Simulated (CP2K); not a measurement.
Consider vinyloxirane at its PBE geometry (Å).

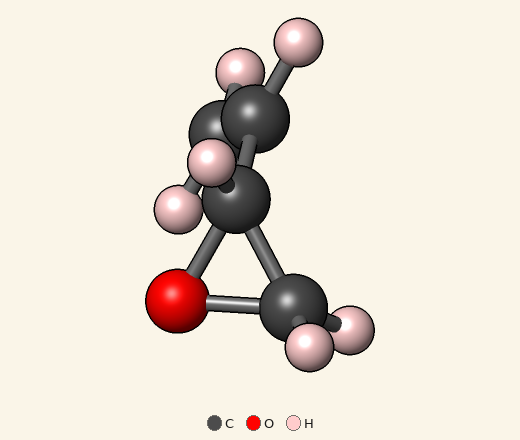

The molecule (carbon dark grey, oxygen red, hydrogen pink).

```xyz
11

C     1.7040    0.4379    0.2540
C     0.8838   -0.5149   -0.2015
C    -0.5509   -0.6295    0.1560
C    -1.5590    0.3593   -0.2990
O    -1.0971    0.3513    1.0704
H     1.3450    1.1976    0.9490
H     2.7492    0.4748   -0.0499
H     1.2558   -1.2880   -0.8802
H    -0.9140   -1.6484    0.3353
H    -1.2187    1.2116   -0.8936
H    -2.5982    0.0483   -0.4406
```

Method: CP2K XAS_TDP, all-electron GAPW, PBEh(45%), aug-cc-pVDZ, TDA, GW2X-corrected core level, no relativity.

Where do the C K-edge lines lie, and how strong are they?

Leading lines: C1 286.99 eV, C2 287.22 eV, C3 290.60 eV and C4 290.56 eV. The leading line of an atom is its first one with 35 % of the strongest within 2.5 eV of its lowest line over the strength cut. Core ionisation energies at this level: C2 292.29, C3 293.73, C1 292.05 and C4 293.67 eV.

The first six lines of each atom with a strength over 0.0015:

| atom | energy (eV) | states | strength, one atom | above the computed threshold |
| --- | --- | --- | --- | --- |
| C1 (bonded to C and 2 H) | 286.99 | 1 | 0.0499 |  |
|  | 290.23 | 1 | 0.0065 |  |
|  | 290.81 | 1 | 0.0085 |  |
|  | 291.22 | 1 | 0.0033 |  |
|  | 291.35 | 1 | 0.0038 |  |
|  | 291.83 | 1 | 0.0032 |  |
| C2 (bonded to 2 C and H) | 287.22 | 1 | 0.0503 |  |
|  | 290.29 | 1 | 0.0124 |  |
|  | 292.67 | 1 | 0.0036 | yes |
|  | 292.95 | 1 | 0.0090 | yes |
|  | 293.40 | 1 | 0.0017 | yes |
|  | 293.75 | 1 | 0.0051 | yes |
| C3 (bonded to 2 C, O and H) | 290.60 | 1 | 0.0254 |  |
|  | 291.61 | 1 | 0.0196 |  |
|  | 292.11 | 1 | 0.0129 |  |
|  | 292.45 | 1 | 0.0201 |  |
|  | 292.74 | 1 | 0.0019 |  |
|  | 293.93 | 1 | 0.0032 | yes |
| C4 (bonded to C, O and 2 H) | 290.56 | 1 | 0.0421 |  |
|  | 291.67 | 1 | 0.0019 |  |
|  | 291.77 | 1 | 0.0198 |  |
|  | 292.24 | 1 | 0.0166 |  |
|  | 292.76 | 1 | 0.0030 |  |
|  | 293.31 | 1 | 0.0043 |  |

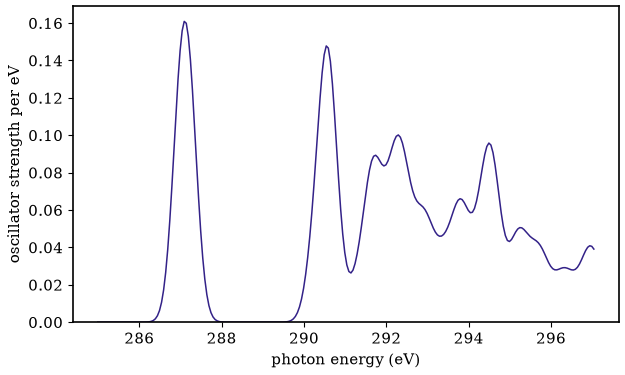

All atoms added, broadened by 0.5 eV.

Lines are vertical, at one geometry, with no vibrational structure. GW2X ionisation energies and lines can be off by 1 to 2 eV either way, and a good line position may hide errors that cancel. These values hold no scalar relativity, about 0.1 eV for C 1s. Rydberg lines, and the discretised continuum above threshold, depend on the basis and the box.

Run time: 28 s on 2 threads of Arm Neoverse V2, shared host (CP2K, core-level spectrum, PBEh(45%), all-electron, C4H6O, 11 atoms, basis aug-cc-pVDZ).

[Banner, clock and machine lines of the logs are left out without a mark of their own.]

[Logs are printed without paths, hosts, clocks, repeated set-up lines and the standing remarks that a program may print on its own settings, such as how far it seeks lower states.]

[Hosts, paths, dates, database ids (printed as entryN), source tags and the programs' standing remarks are cut or masked in the printed files.]
